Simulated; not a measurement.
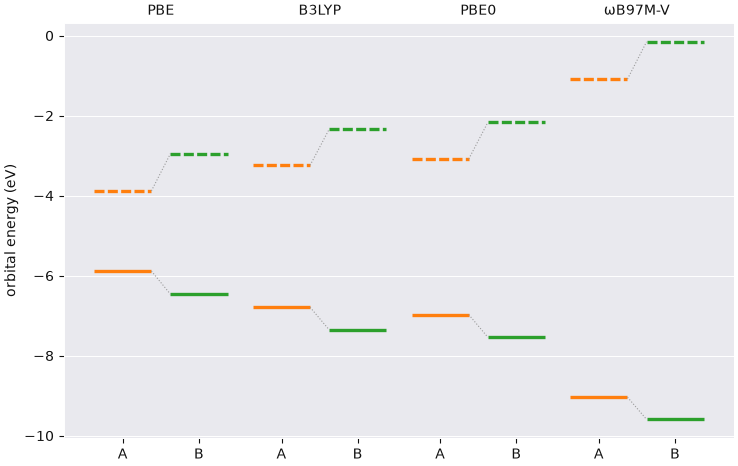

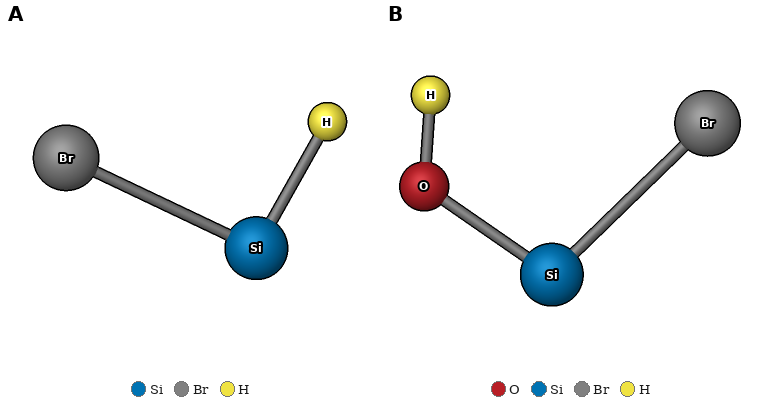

One change: A, SiHBr (SMILES [SiH]Br), becomes B, SiHOBr (SMILES O[Si]Br). H on Si is replaced by OH. HOMO (solid) and LUMO (dashed) computed in def2-TZVPP at PBE0-D4/def2-TZVP geometries, both minima by their frequencies, gas phase.

**What does the change do to HOMO and LUMO?**

PBE: the HOMO falls by 0.58 eV, the LUMO rises by 0.93 eV, and the separation goes from 2.00 to 3.51 eV. B3LYP: the HOMO falls by 0.56 eV, the LUMO rises by 0.90 eV, and the separation goes from 3.55 to 5.01 eV. PBE0: the HOMO falls by 0.56 eV, the LUMO rises by 0.91 eV, and the separation goes from 3.89 to 5.37 eV. ωB97M-V: the HOMO falls by 0.55 eV, the LUMO rises by 0.93 eV, and the separation goes from 7.95 to 9.44 eV.

**Do the functionals agree on the effect?**

They agree on the direction for both levels; the HOMO shift lies between −0.58 and −0.55 eV and the LUMO shift between 0.90 and 0.93 eV, while the separations themselves differ by up to 6.0 eV between functionals.
